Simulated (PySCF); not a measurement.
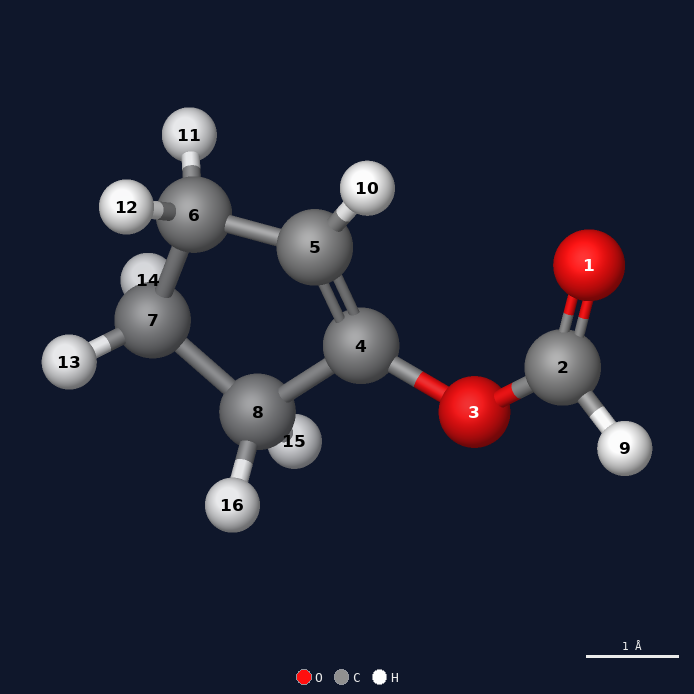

Geometry: a frame of a GFN2-xTB molecular-dynamics simulation, not a minimum.

Which atoms are bonded, and how long are the bonds?

```json
{"bond": "O1–C2", "length (Å)": "1.203", "order": "double"}
{"bond": "C2–O3", "length (Å)": "1.299", "order": "single"}
{"bond": "C2–H9", "length (Å)": "1.135", "order": "single"}
{"bond": "O3–C4", "length (Å)": "1.457", "order": "single"}
{"bond": "C4–C5", "length (Å)": "1.341", "order": "double"}
{"bond": "C4–C8", "length (Å)": "1.550", "order": "single"}
{"bond": "C5–C6", "length (Å)": "1.431", "order": "single"}
{"bond": "C5–H10", "length (Å)": "1.052", "order": "single"}
{"bond": "C6–C7", "length (Å)": "1.523", "order": "single"}
{"bond": "C6–H11", "length (Å)": "1.042", "order": "single"}
{"bond": "C6–H12", "length (Å)": "1.110", "order": "single"}
{"bond": "C7–C8", "length (Å)": "1.522", "order": "single"}
{"bond": "C7–H13", "length (Å)": "1.068", "order": "single"}
{"bond": "C7–H14", "length (Å)": "1.102", "order": "single"}
{"bond": "C8–H15", "length (Å)": "1.077", "order": "single"}
{"bond": "C8–H16", "length (Å)": "1.151", "order": "single"}
```

The PBE0/pcSseg-1 NMR shielding run behind this (16 atoms in its input) took 21 s (wall time) on one thread (processor not recorded).
